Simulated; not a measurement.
## BSiH$_{7}$O: molecular dynamics (part 1 of 5)

System: BSiH$_{7}$O.
Method: RKS PBE0-D4/6-31G*.

It belongs to a series of runs on one base structure; here: dynamics from the highest image of the converged band. Figures and captions count atoms from 1; the log counts them from 0 in places.

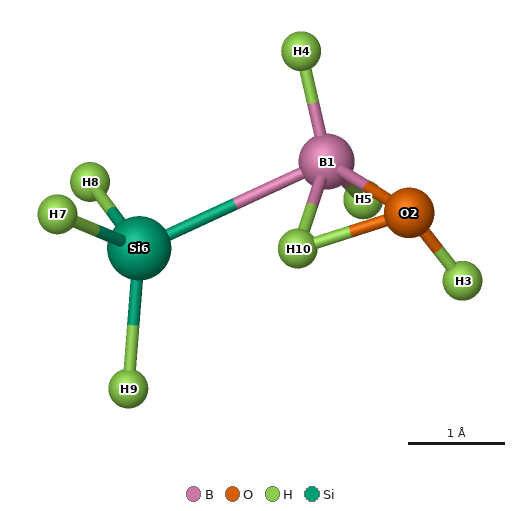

Fig. 1: The input geometry (ball-and-stick view, seen at a tilt; atoms are numbered from 1 in the order of the input). Bond lengths as drawn: B–H 1.20 to 1.39 Å, B–O 1.59 Å, B–Si 2.17 Å, H–O 0.97 to 1.25 Å and H–Si 1.49 Å.

Key numbers

- outcome: finished
- mean temperature over the second half: 601 K
- trajectory: 200 steps, 100 fs
- ensemble: nve
- temperature in the input: 300.0 K
- time step: 0.5 fs
- potential energy (last step): −10706.3139 eV
- mean-field energy (last step): −10706.1910 eV
- largest force (length of the vector) (last step): 2.242 eV/Å
- hardware: 1 thread of Arm Neoverse V1, 24 GiB of memory available, shared host
- wall time: 7.1 min
- peak memory: 0.12 GiB

Notes

So short a trajectory is not equilibrated.

Input file
```yaml
crystal:
  periodic: [false, false, false]
  atoms:
    - { symbol: B, position_ang: [0.1693, 0.230074, 0.332034] }
    - { symbol: O, position_ang: [-0.16952, -0.549982, 1.673877] }
    - { symbol: H, position_ang: [-1.097433, -0.823822, 1.618754] }
    - { symbol: H, position_ang: [1.326121, 0.10945, 0.045799] }
    - { symbol: H, position_ang: [-0.672185, 0.099154, -0.515709] }
    - { symbol: Si, position_ang: [0.055337, 2.357644, 0.759396] }
    - { symbol: H, position_ang: [1.049898, 2.938231, 1.706906] }
    - { symbol: H, position_ang: [0.421361, 2.756353, -0.627252] }
    - { symbol: H, position_ang: [-1.280512, 2.943926, 1.082017] }
    - { symbol: H, position_ang: [-0.190067, 0.693674, 1.596877] }
basis:
  gaussian: { orbitals: "6-31G*" }
hamiltonian:
  xc: pbe0
  dispersion: d4
md:
  timestep: 0.5
  n_steps: 200
  ensemble: nve
  temperature: 300.0
  initial_velocities: maxwell_boltzmann
  seed: 7146
```

Launch command:
```bash
dft run input.yaml --threads 1 --pin off --max-ram 2048MiB --backend cpu --events-out ev --progress --plain --runs-dir out
```

The program's output
```
Engine: dft, aarch64-unknown-linux-gnu
Functional definition: PBE0
  parameter a = 0.25
  parameter kappa = 0.804
  parameter beta = 0.06672455060314922
  exchange = (1 - a)*pbe_x(kappa = kappa, mu = beta*pi^2/3) + a*exact_x
  correlation = pbe_c(beta = beta)
711 factors; integrals over basis functions are off by at most 6.7e-4 eV
mean field evaluation 1: about -10703.3450 eV, gradient 3.5e1 eV
mean field evaluation 2: about -10700.8085 eV, gradient 5.2e1 eV
mean field evaluation 4: about -10705.7489 eV, gradient 1.3e0 eV
mean field evaluation 8: about -10705.7708 eV, gradient 8.5e-3 eV
mean field -10705.77077143 eV, -393.4298192179 hartree, gradient 2.0e-5 eV, S^2 0.000000; 0 other end points of the search recorded, 0 dependent functions left out
the calculation of the forces begins
reference -10705.77079540 eV, -393.4298200990 hartree; 17, 17 occupied and 46, 46 virtual orbitals, 711 factors
md step     0: t =     0.00 fs  T =   300.0 K  F+E_penalty+E_count = -10705.89281687 eV  E_kin = 0.310224 eV  conserved = -10705.58259287 eV  (23 SCF iters)
these checks for a lower state are left out or cut short: starts, cluster_reference, orbital_swaps, neighbouring_geometries, increment
711 factors; integrals over basis functions are off by at most 6.6e-4 eV
mean field evaluation 16: about -10705.7427 eV, gradient 8.7e-1 eV
mean field -10705.76191963 eV, -393.4294939205 hartree, gradient 7.2e-5 eV, S^2 0.000000; 0 other end points of the search recorded, 0 dependent functions left out
the calculation of the forces begins
reference -10705.76194356 eV, -393.4294947999 hartree; 17, 17 occupied and 46, 46 virtual orbitals, 711 factors
md step     1: t =     0.50 fs  T =   291.5 K  F+E_penalty+E_count = -10705.88393601 eV  E_kin = 0.301449 eV  conserved = -10705.58248745 eV  (24 SCF iters, 3 dispersion substeps)
[... from here on the SCF iterations and repeated set-up lines of each step are left out, up to the last step ...]
md step     2: t =     1.00 fs  T =   268.3 K  F+E_penalty+E_count = -10705.85947635 eV  E_kin = 0.277427 eV  conserved = -10705.58204897 eV  (24 SCF iters, 3 dispersion substeps)
md step     3: t =     1.50 fs  T =   236.9 K  F+E_penalty+E_count = -10705.82646900 eV  E_kin = 0.245022 eV  conserved = -10705.58144725 eV  (24 SCF iters, 3 dispersion substeps)
md step     4: t =     2.00 fs  T =   206.3 K  F+E_penalty+E_count = -10705.79432039 eV  E_kin = 0.213354 eV  conserved = -10705.58096627 eV  (23 SCF iters, 3 dispersion substeps)
md step     5: t =     2.50 fs  T =   183.4 K  F+E_penalty+E_count = -10705.77051488 eV  E_kin = 0.189701 eV  conserved = -10705.58081405 eV  (22 SCF iters, 3 dispersion substeps)
md step     6: t =     3.00 fs  T =   170.7 K  F+E_penalty+E_count = -10705.75750220 eV  E_kin = 0.176527 eV  conserved = -10705.58097530 eV  (22 SCF iters, 3 dispersion substeps)
md step     7: t =     3.50 fs  T =   166.0 K  F+E_penalty+E_count = -10705.75287295 eV  E_kin = 0.171609 eV  conserved = -10705.58126376 eV  (25 SCF iters, 3 dispersion substeps)
md step     8: t =     4.00 fs  T =   165.0 K  F+E_penalty+E_count = -10705.75210756 eV  E_kin = 0.170612 eV  conserved = -10705.58149552 eV  (25 SCF iters, 3 dispersion substeps)
md step     9: t =     4.50 fs  T =   164.2 K  F+E_penalty+E_count = -10705.75140826 eV  E_kin = 0.169811 eV  conserved = -10705.58159724 eV  (26 SCF iters, 3 dispersion substeps)
md step    10: t =     5.00 fs  T =   161.8 K  F+E_penalty+E_count = -10705.74894549 eV  E_kin = 0.167354 eV  conserved = -10705.58159184 eV  (25 SCF iters, 3 dispersion substeps)
md step    11: t =     5.50 fs  T =   157.7 K  F+E_penalty+E_count = -10705.74460227 eV  E_kin = 0.163065 eV  conserved = -10705.58153743 eV  (25 SCF iters, 3 dispersion substeps)
md step    12: t =     6.00 fs  T =   152.4 K  F+E_penalty+E_count = -10705.73909485 eV  E_kin = 0.157610 eV  conserved = -10705.58148510 eV  (22 SCF iters, 3 dispersion substeps)
md step    13: t =     6.50 fs  T =   146.7 K  F+E_penalty+E_count = -10705.73313857 eV  E_kin = 0.151671 eV  conserved = -10705.58146804 eV  (22 SCF iters, 3 dispersion substeps)
md step    14: t =     7.00 fs  T =   140.6 K  F+E_penalty+E_count = -10705.72688867 eV  E_kin = 0.145386 eV  conserved = -10705.58150219 eV  (22 SCF iters, 3 dispersion substeps)
md step    15: t =     7.50 fs  T =   133.6 K  F+E_penalty+E_count = -10705.71969170 eV  E_kin = 0.138110 eV  conserved = -10705.58158213 eV  (23 SCF iters, 3 dispersion substeps)
md step    16: t =     8.00 fs  T =   124.3 K  F+E_penalty+E_count = -10705.71021902 eV  E_kin = 0.128549 eV  conserved = -10705.58167044 eV  (24 SCF iters, 3 dispersion substeps)
md step    17: t =     8.50 fs  T =   111.6 K  F+E_penalty+E_count = -10705.69711654 eV  E_kin = 0.115423 eV  conserved = -10705.58169359 eV  (24 SCF iters, 3 dispersion substeps)
md step    18: t =     9.00 fs  T =    95.4 K  F+E_penalty+E_count = -10705.68018331 eV  E_kin = 0.098619 eV  conserved = -10705.58156425 eV  (24 SCF iters, 3 dispersion substeps)
md step    19: t =     9.50 fs  T =    77.8 K  F+E_penalty+E_count = -10705.66167157 eV  E_kin = 0.080426 eV  conserved = -10705.58124566 eV  (24 SCF iters, 3 dispersion substeps)
md step    20: t =    10.00 fs  T =    63.7 K  F+E_penalty+E_count = -10705.64672484 eV  E_kin = 0.065900 eV  conserved = -10705.58082483 eV  (26 SCF iters, 3 dispersion substeps)
md step    21: t =    10.50 fs  T =    59.4 K  F+E_penalty+E_count = -10705.64191103 eV  E_kin = 0.061396 eV  conserved = -10705.58051522 eV  (23 SCF iters, 3 dispersion substeps)
md step    22: t =    11.00 fs  T =    69.1 K  F+E_penalty+E_count = -10705.65196173 eV  E_kin = 0.071439 eV  conserved = -10705.58052244 eV  (23 SCF iters, 3 dispersion substeps)
md step    23: t =    11.50 fs  T =    92.7 K  F+E_penalty+E_count = -10705.67673923 eV  E_kin = 0.095872 eV  conserved = -10705.58086764 eV  (23 SCF iters, 3 dispersion substeps)
md step    24: t =    12.00 fs  T =   125.3 K  F+E_penalty+E_count = -10705.71093910 eV  E_kin = 0.129579 eV  conserved = -10705.58136054 eV  (24 SCF iters, 3 dispersion substeps)
md step    25: t =    12.50 fs  T =   159.7 K  F+E_penalty+E_count = -10705.74691017 eV  E_kin = 0.165156 eV  conserved = -10705.58175452 eV  (25 SCF iters, 3 dispersion substeps)
md step    26: t =    13.00 fs  T =   190.0 K  F+E_penalty+E_count = -10705.77839475 eV  E_kin = 0.196484 eV  conserved = -10705.58191115 eV  (24 SCF iters, 3 dispersion substeps)
md step    27: t =    13.50 fs  T =   213.6 K  F+E_penalty+E_count = -10705.80274998 eV  E_kin = 0.220911 eV  conserved = -10705.58183866 eV  (24 SCF iters, 3 dispersion substeps)
md step    28: t =    14.00 fs  T =   231.4 K  F+E_penalty+E_count = -10705.82095945 eV  E_kin = 0.239328 eV  conserved = -10705.58163116 eV  (24 SCF iters, 3 dispersion substeps)
md step    29: t =    14.50 fs  T =   246.5 K  F+E_penalty+E_count = -10705.83624973 eV  E_kin = 0.254852 eV  conserved = -10705.58139746 eV  (24 SCF iters, 3 dispersion substeps)
md step    30: t =    15.00 fs  T =   262.2 K  F+E_penalty+E_count = -10705.85238403 eV  E_kin = 0.271160 eV  conserved = -10705.58122439 eV  (24 SCF iters, 3 dispersion substeps)
md step    31: t =    15.50 fs  T =   281.5 K  F+E_penalty+E_count = -10705.87225696 eV  E_kin = 0.291089 eV  conserved = -10705.58116824 eV  (24 SCF iters, 3 dispersion substeps)
md step    32: t =    16.00 fs  T =   305.3 K  F+E_penalty+E_count = -10705.89699200 eV  E_kin = 0.315740 eV  conserved = -10705.58125218 eV  (24 SCF iters, 3 dispersion substeps)
md step    33: t =    16.50 fs  T =   332.8 K  F+E_penalty+E_count = -10705.92560360 eV  E_kin = 0.344143 eV  conserved = -10705.58146056 eV  (24 SCF iters, 3 dispersion substeps)
md step    34: t =    17.00 fs  T =   361.3 K  F+E_penalty+E_count = -10705.95532044 eV  E_kin = 0.373594 eV  conserved = -10705.58172662 eV  (24 SCF iters, 3 dispersion substeps)
md step    35: t =    17.50 fs  T =   387.6 K  F+E_penalty+E_count = -10705.98271592 eV  E_kin = 0.400787 eV  conserved = -10705.58192870 eV  (24 SCF iters, 3 dispersion substeps)
md step    36: t =    18.00 fs  T =   409.7 K  F+E_penalty+E_count = -10706.00562257 eV  E_kin = 0.423703 eV  conserved = -10705.58191943 eV  (24 SCF iters, 3 dispersion substeps)
md step    37: t =    18.50 fs  T =   429.0 K  F+E_penalty+E_count = -10706.02518793 eV  E_kin = 0.443576 eV  conserved = -10705.58161218 eV  (24 SCF iters, 3 dispersion substeps)
md step    38: t =    19.00 fs  T =   450.3 K  F+E_penalty+E_count = -10706.04669409 eV  E_kin = 0.465604 eV  conserved = -10705.58109030 eV  (24 SCF iters, 3 dispersion substeps)
md step    39: t =    19.50 fs  T =   481.1 K  F+E_penalty+E_count = -10706.07817450 eV  E_kin = 0.497526 eV  conserved = -10705.58064883 eV  (24 SCF iters, 3 dispersion substeps)
md step    40: t =    20.00 fs  T =   527.5 K  F+E_penalty+E_count = -10706.12613830 eV  E_kin = 0.545472 eV  conserved = -10705.58066584 eV  (24 SCF iters, 3 dispersion substeps)
md step    41: t =    20.50 fs  T =   588.6 K  F+E_penalty+E_count = -10706.18998871 eV  E_kin = 0.608690 eV  conserved = -10705.58129850 eV  (25 SCF iters, 3 dispersion substeps)
md step    42: t =    21.00 fs  T =   655.4 K  F+E_penalty+E_count = -10706.25999817 eV  E_kin = 0.677701 eV  conserved = -10705.58229678 eV  (24 SCF iters, 3 dispersion substeps)
md step    43: t =    21.50 fs  T =   713.8 K  F+E_penalty+E_count = -10706.32131156 eV  E_kin = 0.738155 eV  conserved = -10705.58315706 eV  (24 SCF iters, 3 dispersion substeps)
md step    44: t =    22.00 fs  T =   752.4 K  F+E_penalty+E_count = -10706.36147866 eV  E_kin = 0.777994 eV  conserved = -10705.58348450 eV  (24 SCF iters, 3 dispersion substeps)
md step    45: t =    22.50 fs  T =   767.0 K  F+E_penalty+E_count = -10706.37631071 eV  E_kin = 0.793094 eV  conserved = -10705.58321653 eV  (25 SCF iters, 3 dispersion substeps)
md step    46: t =    23.00 fs  T =   762.3 K  F+E_penalty+E_count = -10706.37084196 eV  E_kin = 0.788276 eV  conserved = -10705.58256550 eV  (24 SCF iters, 3 dispersion substeps)
md step    47: t =    23.50 fs  T =   748.8 K  F+E_penalty+E_count = -10706.35612884 eV  E_kin = 0.774299 eV  conserved = -10705.58182938 eV  (24 SCF iters, 3 dispersion substeps)
md step    48: t =    24.00 fs  T =   738.2 K  F+E_penalty+E_count = -10706.34459916 eV  E_kin = 0.763345 eV  conserved = -10705.58125378 eV  (24 SCF iters, 3 dispersion substeps)
md step    49: t =    24.50 fs  T =   739.9 K  F+E_penalty+E_count = -10706.34610596 eV  E_kin = 0.765124 eV  conserved = -10705.58098172 eV  (24 SCF iters, 3 dispersion substeps)
md step    50: t =    25.00 fs  T =   758.6 K  F+E_penalty+E_count = -10706.36555274 eV  E_kin = 0.784497 eV  conserved = -10705.58105545 eV  (24 SCF iters, 3 dispersion substeps)
md step    51: t =    25.50 fs  T =   793.6 K  F+E_penalty+E_count = -10706.40213020 eV  E_kin = 0.820697 eV  conserved = -10705.58143271 eV  (24 SCF iters, 3 dispersion substeps)
md step    52: t =    26.00 fs  T =   839.4 K  F+E_penalty+E_count = -10706.44995227 eV  E_kin = 0.867956 eV  conserved = -10705.58199654 eV  (24 SCF iters, 3 dispersion substeps)
md step    53: t =    26.50 fs  T =   887.1 K  F+E_penalty+E_count = -10706.49990125 eV  E_kin = 0.917334 eV  conserved = -10705.58256758 eV  (24 SCF iters, 3 dispersion substeps)
md step    54: t =    27.00 fs  T =   927.9 K  F+E_penalty+E_count = -10706.54244857 eV  E_kin = 0.959513 eV  conserved = -10705.58293512 eV  (25 SCF iters, 3 dispersion substeps)
md step    55: t =    27.50 fs  T =   955.4 K  F+E_penalty+E_count = -10706.57088543 eV  E_kin = 0.987951 eV  conserved = -10705.58293492 eV  (24 SCF iters, 3 dispersion substeps)
md step    56: t =    28.00 fs  T =   968.2 K  F+E_penalty+E_count = -10706.58378884 eV  E_kin = 1.001243 eV  conserved = -10705.58254611 eV  (24 SCF iters, 3 dispersion substeps)
md step    57: t =    28.50 fs  T =   970.3 K  F+E_penalty+E_count = -10706.58530450 eV  E_kin = 1.003350 eV  conserved = -10705.58195412 eV  (24 SCF iters, 3 dispersion substeps)
md step    58: t =    29.00 fs  T =   968.0 K  F+E_penalty+E_count = -10706.58247413 eV  E_kin = 1.000977 eV  conserved = -10705.58149679 eV  (24 SCF iters, 3 dispersion substeps)
md step    59: t =    29.50 fs  T =   966.1 K  F+E_penalty+E_count = -10706.58053022 eV  E_kin = 0.999062 eV  conserved = -10705.58146799 eV  (23 SCF iters, 3 dispersion substeps)
md step    60: t =    30.00 fs  T =   964.2 K  F+E_penalty+E_count = -10706.57899034 eV  E_kin = 0.997108 eV  conserved = -10705.58188198 eV  (24 SCF iters, 3 dispersion substeps)
md step    61: t =    30.50 fs  T =   956.7 K  F+E_penalty+E_count = -10706.57171334 eV  E_kin = 0.989288 eV  conserved = -10705.58242506 eV  (24 SCF iters, 3 dispersion substeps)
md step    62: t =    31.00 fs  T =   936.8 K  F+E_penalty+E_count = -10706.55138919 eV  E_kin = 0.968691 eV  conserved = -10705.58269813 eV  (24 SCF iters, 3 dispersion substeps)
md step    63: t =    31.50 fs  T =   901.9 K  F+E_penalty+E_count = -10706.51509926 eV  E_kin = 0.932587 eV  conserved = -10705.58251193 eV  (24 SCF iters, 3 dispersion substeps)
md step    64: t =    32.00 fs  T =   855.8 K  F+E_penalty+E_count = -10706.46688694 eV  E_kin = 0.884923 eV  conserved = -10705.58196388 eV  (24 SCF iters, 3 dispersion substeps)
md step    65: t =    32.50 fs  T =   807.4 K  F+E_penalty+E_count = -10706.41620648 eV  E_kin = 0.834899 eV  conserved = -10705.58130759 eV  (24 SCF iters, 3 dispersion substeps)
md step    66: t =    33.00 fs  T =   767.1 K  F+E_penalty+E_count = -10706.37402748 eV  E_kin = 0.793234 eV  conserved = -10705.58079376 eV  (24 SCF iters, 3 dispersion substeps)
md step    67: t =    33.50 fs  T =   743.0 K  F+E_penalty+E_count = -10706.34892364 eV  E_kin = 0.768340 eV  conserved = -10705.58058343 eV  (24 SCF iters, 3 dispersion substeps)
md step    68: t =    34.00 fs  T =   738.6 K  F+E_penalty+E_count = -10706.34451520 eV  E_kin = 0.763788 eV  conserved = -10705.58072674 eV  (24 SCF iters, 3 dispersion substeps)
md step    69: t =    34.50 fs  T =   751.9 K  F+E_penalty+E_count = -10706.35865951 eV  E_kin = 0.777488 eV  conserved = -10705.58117137 eV  (24 SCF iters, 3 dispersion substeps)
md step    70: t =    35.00 fs  T =   776.1 K  F+E_penalty+E_count = -10706.38429920 eV  E_kin = 0.802521 eV  conserved = -10705.58177786 eV  (24 SCF iters, 3 dispersion substeps)
md step    71: t =    35.50 fs  T =   802.0 K  F+E_penalty+E_count = -10706.41168991 eV  E_kin = 0.829339 eV  conserved = -10705.58235051 eV  (24 SCF iters, 3 dispersion substeps)
md step    72: t =    36.00 fs  T =   820.8 K  F+E_penalty+E_count = -10706.43149293 eV  E_kin = 0.848804 eV  conserved = -10705.58268883 eV  (22 SCF iters, 3 dispersion substeps)
md step    73: t =    36.50 fs  T =   827.0 K  F+E_penalty+E_count = -10706.43789109 eV  E_kin = 0.855235 eV  conserved = -10705.58265603 eV  (24 SCF iters, 3 dispersion substeps)
md step    74: t =    37.00 fs  T =   820.5 K  F+E_penalty+E_count = -10706.43066702 eV  E_kin = 0.848424 eV  conserved = -10705.58224286 eV  (24 SCF iters, 3 dispersion substeps)
md step    75: t =    37.50 fs  T =   806.2 K  F+E_penalty+E_count = -10706.41528154 eV  E_kin = 0.833667 eV  conserved = -10705.58161499 eV  (24 SCF iters, 3 dispersion substeps)
md step    76: t =    38.00 fs  T =   792.2 K  F+E_penalty+E_count = -10706.40032198 eV  E_kin = 0.819214 eV  conserved = -10705.58110807 eV  (24 SCF iters, 3 dispersion substeps)
md step    77: t =    38.50 fs  T =   784.8 K  F+E_penalty+E_count = -10706.39260212 eV  E_kin = 0.811535 eV  conserved = -10705.58106693 eV  (24 SCF iters, 3 dispersion substeps)
md step    78: t =    39.00 fs  T =   784.2 K  F+E_penalty+E_count = -10706.39241896 eV  E_kin = 0.810882 eV  conserved = -10705.58153733 eV  (24 SCF iters, 3 dispersion substeps)
md step    79: t =    39.50 fs  T =   784.3 K  F+E_penalty+E_count = -10706.39314571 eV  E_kin = 0.810986 eV  conserved = -10705.58216018 eV  (23 SCF iters, 3 dispersion substeps)
md step    80: t =    40.00 fs  T =   777.4 K  F+E_penalty+E_count = -10706.38638787 eV  E_kin = 0.803906 eV  conserved = -10705.58248211 eV  (24 SCF iters, 3 dispersion substeps)
md step    81: t =    40.50 fs  T =   760.2 K  F+E_penalty+E_count = -10706.36840515 eV  E_kin = 0.786080 eV  conserved = -10705.58232543 eV  (24 SCF iters, 3 dispersion substeps)
md step    82: t =    41.00 fs  T =   735.7 K  F+E_penalty+E_count = -10706.34264816 eV  E_kin = 0.760807 eV  conserved = -10705.58184094 eV  (24 SCF iters, 3 dispersion substeps)
md step    83: t =    41.50 fs  T =   712.0 K  F+E_penalty+E_count = -10706.31753442 eV  E_kin = 0.736224 eV  conserved = -10705.58131033 eV  (24 SCF iters, 3 dispersion substeps)
md step    84: t =    42.00 fs  T =   697.4 K  F+E_penalty+E_count = -10706.30214135 eV  E_kin = 0.721175 eV  conserved = -10705.58096645 eV  (24 SCF iters, 3 dispersion substeps)
md step    85: t =    42.50 fs  T =   697.8 K  F+E_penalty+E_count = -10706.30254016 eV  E_kin = 0.721619 eV  conserved = -10705.58092101 eV  (24 SCF iters, 3 dispersion substeps)
md step    86: t =    43.00 fs  T =   714.4 K  F+E_penalty+E_count = -10706.31995982 eV  E_kin = 0.738790 eV  conserved = -10705.58117001 eV  (24 SCF iters, 3 dispersion substeps)
md step    87: t =    43.50 fs  T =   743.8 K  F+E_penalty+E_count = -10706.35077078 eV  E_kin = 0.769141 eV  conserved = -10705.58162938 eV  (24 SCF iters, 3 dispersion substeps)
md step    88: t =    44.00 fs  T =   779.1 K  F+E_penalty+E_count = -10706.38779049 eV  E_kin = 0.805621 eV  conserved = -10705.58216907 eV  (24 SCF iters, 3 dispersion substeps)
md step    89: t =    44.50 fs  T =   812.0 K  F+E_penalty+E_count = -10706.42232356 eV  E_kin = 0.839673 eV  conserved = -10705.58265049 eV  (24 SCF iters, 3 dispersion substeps)
md step    90: t =    45.00 fs  T =   834.9 K  F+E_penalty+E_count = -10706.44634870 eV  E_kin = 0.863395 eV  conserved = -10705.58295344 eV  (24 SCF iters, 3 dispersion substeps)
md step    91: t =    45.50 fs  T =   842.7 K  F+E_penalty+E_count = -10706.45442888 eV  E_kin = 0.871445 eV  conserved = -10705.58298392 eV  (24 SCF iters, 3 dispersion substeps)
md step    92: t =    46.00 fs  T =   834.1 K  F+E_penalty+E_count = -10706.44518376 eV  E_kin = 0.862496 eV  conserved = -10705.58268811 eV  (24 SCF iters, 3 dispersion substeps)
md step    93: t =    46.50 fs  T =   812.3 K  F+E_penalty+E_count = -10706.42209456 eV  E_kin = 0.839981 eV  conserved = -10705.58211339 eV  (25 SCF iters, 3 dispersion substeps)
md step    94: t =    47.00 fs  T =   784.6 K  F+E_penalty+E_count = -10706.39277752 eV  E_kin = 0.811290 eV  conserved = -10705.58148754 eV  (25 SCF iters, 3 dispersion substeps)
md step    95: t =    47.50 fs  T =   758.8 K  F+E_penalty+E_count = -10706.36576445 eV  E_kin = 0.784620 eV  conserved = -10705.58114481 eV  (24 SCF iters, 3 dispersion substeps)
md step    96: t =    48.00 fs  T =   739.5 K  F+E_penalty+E_count = -10706.34593437 eV  E_kin = 0.764681 eV  conserved = -10705.58125314 eV  (23 SCF iters, 3 dispersion substeps)
md step    97: t =    48.50 fs  T =   725.9 K  F+E_penalty+E_count = -10706.33224988 eV  E_kin = 0.750609 eV  conserved = -10705.58164099 eV  (23 SCF iters, 3 dispersion substeps)
md step    98: t =    49.00 fs  T =   713.7 K  F+E_penalty+E_count = -10706.32002849 eV  E_kin = 0.738053 eV  conserved = -10705.58197570 eV  (24 SCF iters, 3 dispersion substeps)
md step    99: t =    49.50 fs  T =   699.5 K  F+E_penalty+E_count = -10706.30542006 eV  E_kin = 0.723358 eV  conserved = -10705.58206227 eV  (24 SCF iters, 3 dispersion substeps)
md step   100: t =    50.00 fs  T =   682.9 K  F+E_penalty+E_count = -10706.28808495 eV  E_kin = 0.706153 eV  conserved = -10705.58193183 eV  (25 SCF iters, 3 dispersion substeps)
```
